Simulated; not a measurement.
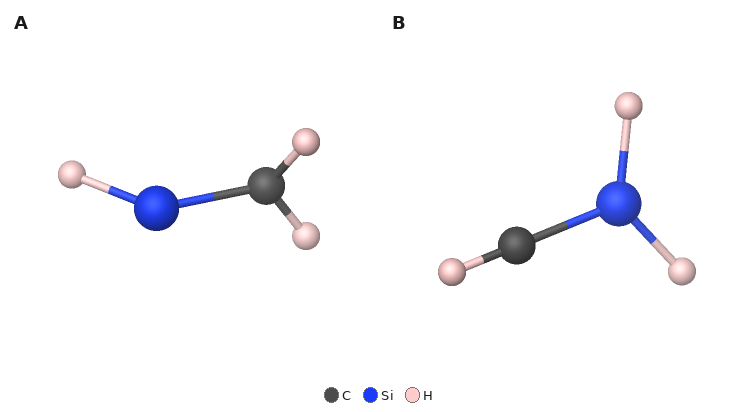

2 stationary structures of one formula. The species has charge +1 and is a spin singlet. Geometries: PBE0-D4/def2-TZVP. Electronic energies: RHF-CCSD(T) (frozen core)/def2-TZVPP, without zero-point energy. No frequency run is at hand to confirm each as a minimum.

Question: Rank them by energy, lowest first.

Answer: A is lowest (Cs); B lies 161.3 kJ/mol above it (C2v).

Give E(B) − E(A) in kJ/mol at these levels too: ωB97M-V/def2-TZVPP; PBE0-D4/def2-TZVP; r2SCAN-D4/def2-TZVPP; PBE0-D4/def2-TZVPP; RHF-CCSD(T) (frozen core)/def2-TZVPP; B3LYP-D4/def2-TZVPP; PBE-D4/def2-TZVPP.

| level | E(B) − E(A) (kJ/mol) |
| --- | --- |
| ωB97M-V/def2-TZVPP | +147.9 |
| PBE0-D4/def2-TZVP | +161.4 |
| r2SCAN-D4/def2-TZVPP | +163.6 |
| PBE0-D4/def2-TZVPP | +162.1 |
| RHF-CCSD(T) (frozen core)/def2-TZVPP | +161.3 |
| B3LYP-D4/def2-TZVPP | +155.0 |
| PBE-D4/def2-TZVPP | +174.2 |

Run times: 14 timed runs behind this (inputs of 5 atoms) needed 0.65 to 12 s of wall time each (median 1.1 s), on 2 threads of Intel Xeon at 2.6 GHz. The hosts were shared with other jobs. The program was a development build.
